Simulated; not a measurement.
**CH7AlBNO: single point in a Gaussian basis**

Aim: a single point in a Gaussian basis, for CH7AlBNO, run from a script. SMILES: B[C](N)(O)[AlH2].

Computed with an electronic-structure code through its Python package. Level of theory: Hartree-Fock/cc-pVDZ.

## (1) Starting point

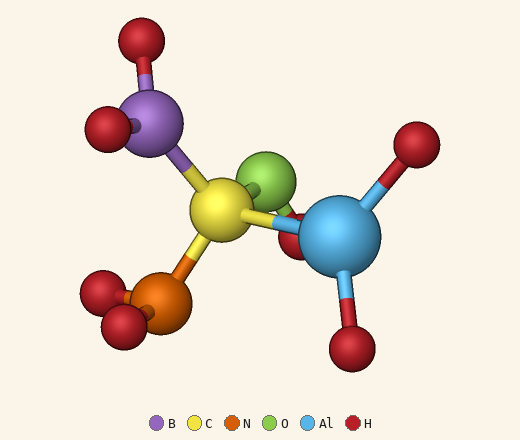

The starting structure, viewed from a chosen angle; boron purple, carbon yellow, nitrogen orange, oxygen green, aluminium blue, hydrogen red.

The script holds or builds the structure itself.

## (2) The code

energy_ch7albno.py reads:

```python
# -*- coding: utf-8 -*-
"""Electronic structure of the CH7AlBNO molecule."""

import dft as az


def main():
    geometry_ang = [
        ("B", [-1.21, 0.1575, 0.9129]),
        ("C", [-0.185, -0.2085, -0.2101]),
        ("N", [0.5394, -1.3933, 0.1891]),
        ("O", [-0.7797, -0.4465, -1.419]),
        ("Al", [1.0714, 1.3454, -0.4636]),
        ("H", [-0.9131, 0.4598, 2.004]),
        ("H", [-2.3812, 0.2521, 0.6353]),
        ("H", [-0.05, -2.1825, 0.3037]),
        ("H", [1.0214, -1.2112, 1.1781]),
        ("H", [-0.1746, -0.7717, -2.0465]),
        ("H", [2.6253, 1.1606, -0.1802]),
        ("H", [0.5131, 2.7832, -0.8696]),
    ]
    system = az.Crystal.molecule()
    for symbol, xyz in geometry_ang:
        system = system.atom(symbol, xyz)

    model = system.calculation().basis(gaussian="cc-pVDZ").functional("hf")
    print(model.to_yaml())
    out = model.run()
    summary = out.report

    for key in ("converged", "free_energy_ev", "reference_energy_ev", "n_frozen", "n_occupied", "n_virtual"):
        print(f"{key:22s} {summary[key]}")


if __name__ == "__main__":
    main()
```

## (3) Launch

On the command line:

```console
$ python energy_ch7albno.py
```

The log of the run:

```text
crystal:
  periodic: [false, false, false]
  atoms:
    - { symbol: B, position_ang: [-1.21, 0.1575, 0.9129] }
    - { symbol: C, position_ang: [-0.185, -0.2085, -0.2101] }
    - { symbol: "N", position_ang: [0.5394, -1.3933, 0.1891] }
    - { symbol: O, position_ang: [-0.7797, -0.4465, -1.419] }
    - { symbol: Al, position_ang: [1.0714, 1.3454, -0.4636] }
    - { symbol: H, position_ang: [-0.9131, 0.4598, 2.004] }
    - { symbol: H, position_ang: [-2.3812, 0.2521, 0.6353] }
    - { symbol: H, position_ang: [-0.05, -2.1825, 0.3037] }
    - { symbol: H, position_ang: [1.0214, -1.2112, 1.1781] }
    - { symbol: H, position_ang: [-0.1746, -0.7717, -2.0465] }
    - { symbol: H, position_ang: [2.6253, 1.1606, -0.1802] }
    - { symbol: H, position_ang: [0.5131, 2.7832, -0.8696] }
basis:
  gaussian:
    orbitals: cc-pVDZ
hamiltonian:
  xc: hf

converged              True
free_energy_ev         -11912.643721360993
reference_energy_ev    -11912.643721360993
n_frozen               0
n_occupied             [23, 23]
n_virtual              [86, 86]
```

Wall time 1.9 s (1 thread of Arm Neoverse V1, shared host); peak memory 0.24 GiB.

## (4) What the engine kept of the run

From the engine's report, whether the script printed it or not:

```
             item         value
SCF cycles in all            13
         orbitals           109
total energy (eV)  -11912.64372
```

## (5) The command-line twin

The engine's input of that run, saved to a file, gives the whole log.

input.yaml reads:

```yaml
crystal:
  periodic: [false, false, false]
  atoms:
    - { symbol: B, position_ang: [-1.21, 0.1575, 0.9129] }
    - { symbol: C, position_ang: [-0.185, -0.2085, -0.2101] }
    - { symbol: "N", position_ang: [0.5394, -1.3933, 0.1891] }
    - { symbol: O, position_ang: [-0.7797, -0.4465, -1.419] }
    - { symbol: Al, position_ang: [1.0714, 1.3454, -0.4636] }
    - { symbol: H, position_ang: [-0.9131, 0.4598, 2.004] }
    - { symbol: H, position_ang: [-2.3812, 0.2521, 0.6353] }
    - { symbol: H, position_ang: [-0.05, -2.1825, 0.3037] }
    - { symbol: H, position_ang: [1.0214, -1.2112, 1.1781] }
    - { symbol: H, position_ang: [-0.1746, -0.7717, -2.0465] }
    - { symbol: H, position_ang: [2.6253, 1.1606, -0.1802] }
    - { symbol: H, position_ang: [0.5131, 2.7832, -0.8696] }
basis:
  gaussian: { orbitals: cc-pVDZ }
hamiltonian:
  xc: hf
```

On the command line:

```console
$ dft run input.yaml --threads 1 --pin off --max-ram 4096MiB --backend cpu --events-out ev --progress --plain --runs-dir out
```

The log of the run:

```text
Warning: RAYON_NUM_THREADS=1 ignored (pool sized by the plan → 1); use --threads N
Engine: dft, aarch64-unknown-linux-gnu
Functional definition: HF
  exchange = exact_x
  correlation = 0
1010 factors; integrals over basis functions are off by at most 1.2e-3 eV
mean field evaluation 1: about -11909.1059 eV, gradient 3.5e1 eV
mean field evaluation 2: about -11909.2802 eV, gradient 3.6e1 eV
mean field evaluation 4: about -11912.5828 eV, gradient 4.0e0 eV
mean field evaluation 8: about -11912.6433 eV, gradient 2.2e-1 eV
mean field -11912.64372136 eV, -437.7815820801 hartree, gradient 1.9e-5 eV, S^2 0.000000; 0 other end points of the search recorded, 0 dependent functions left out
reference -11912.64372136 eV, -437.7815820801 hartree; 23, 23 occupied and 86, 86 virtual orbitals, 1010 factors
Total energy: -11912.64372136 eV, -437.7815820801 hartree
```

Run time: 1.5 s. Hardware: 1 thread of Arm Neoverse V1, shared host; peak memory 0.18 GiB.

Script and command line differ by 0.000 meV in the energy.

## (6) What came out

```
    quantity           value
total energy  -11912.6437 eV
```

**Reading.** The run converged in 13 cycles with 109 orbitals. The geometry is a force-field or estimated start, not a minimum of this method, and the basis set is short of its limit.
